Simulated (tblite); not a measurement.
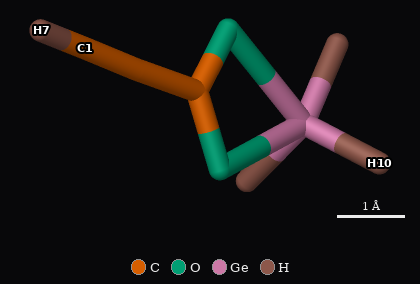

Figure 1. The structure (stick view, seen at a tilt; atoms are numbered from 1 in the order of the input). Sticks mark near contacts. Bond lengths as drawn: C–C 1.20 to 1.44 Å, C–H 1.05 Å, C–O 1.24 to 1.26 Å, Ge–H 1.50 to 1.52 Å and Ge–O 2.14 to 2.17 Å.

Run report: C₃H₄GeO₂, relaxed scan

The run: relaxed scan of C₃H₄GeO₂. Method and program: GFN2-xTB relaxed scan under a harmonic restraint, gas phase (tblite 0.8.0).

**Input**
```
{"job": {"xc": "GFN2-xTB", "basis": "xTB", "coordinate": [["d", [5, 4], 1], ["d", [5, 3], -1]], "kind": "drive"}, "charge": 0, "multiplicity": 1}
C      3.067349     0.538423    -0.054790
C      1.889535     0.321723    -0.129339
C      0.476355     0.072674    -0.167616
O     -0.101303    -0.268492    -1.214486
O     -0.198432     0.203819     0.892751
Ge    -1.990592    -0.343084    -0.146928
H      4.099894     0.725998     0.001174
H     -2.029156    -1.793143    -0.530337
H     -2.708359    -0.155908     1.184017
H     -2.455745     0.708121    -1.111585
```

The first line tells a small driver script what to run in tblite; the rest is the geometry in Å.

Run on 1 CPU thread, shared host.

Launched with:
```bash
OMP_NUM_THREADS=1 python <driver script> task.json out
```

**Output**
```
point  coordinate     E/eV
  0     -0.160     -502.38793
  1     -0.259     -502.45367
  2     -0.355     -502.51440
  3     -0.450     -502.56881
  4     -0.542     -502.61075
  5     -0.635     -502.64281
  6     -0.726     -502.65975
  7     -0.820     -502.66676
```

**Summary**

- outcome: converged
- peak memory: 0.19 GiB

Cost: the tblite run behind this (10 atoms in its input) took 0.49 s (wall time) on one thread of Arm Neoverse V2. The machine was shared with other jobs, which can slow a run.
